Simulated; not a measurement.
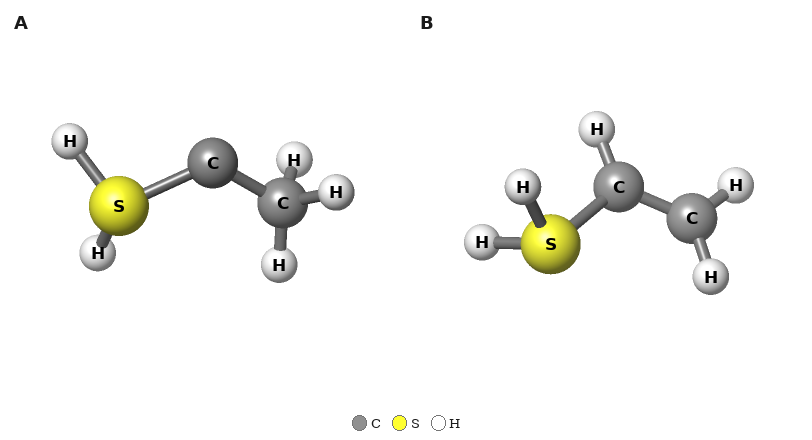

2 stationary structures of one formula. Charge +1, singlet. Geometries: PBE0-D4/def2-TZVP. Electronic energies: RHF-CCSD(T) (frozen core)/def2-TZVPP, without zero-point energy. No frequency run is at hand to confirm each as a minimum. Each is one conformer, not always the lowest.

Rank them by energy, lowest first.

Answer. B is lowest (Cs); A lies 68.5 kcal/mol above it (C1).

Give E(B) − E(A) in kcal/mol at these levels too: PBE-D4/def2-TZVPP; PBE0-D4/def2-TZVP; ωB97M-V/def2-TZVPP; B3LYP-D4/def2-TZVPP; PBE0-D4/def2-TZVPP; r2SCAN-D4/def2-TZVPP; RHF-CCSD(T) (frozen core)/def2-TZVPP.

```
                               level  E(B) − E(A) (kcal/mol)
                   PBE-D4/def2-TZVPP                   −63.0
                   PBE0-D4/def2-TZVP                   −65.7
                  ωB97M-V/def2-TZVPP                   −66.3
                 B3LYP-D4/def2-TZVPP                   −65.6
                  PBE0-D4/def2-TZVPP                   −65.7
                r2SCAN-D4/def2-TZVPP                   −64.0
RHF-CCSD(T) (frozen core)/def2-TZVPP                   −68.5
```

Timing: 14 timed runs behind this (inputs of 8 atoms) took 1.5 to 43 s of wall time each (median 3.4 s), on 2 threads of Arm Neoverse V2. Of these: PBE-D4/def2-TZVPP (2 runs), 1.5 to 1.7 s each; PBE0-D4/def2-TZVP (2 runs), 14 to 43 s each. The times give a sense of scale, and aren't a controlled comparison. The hosts were shared, and the program was a development build.
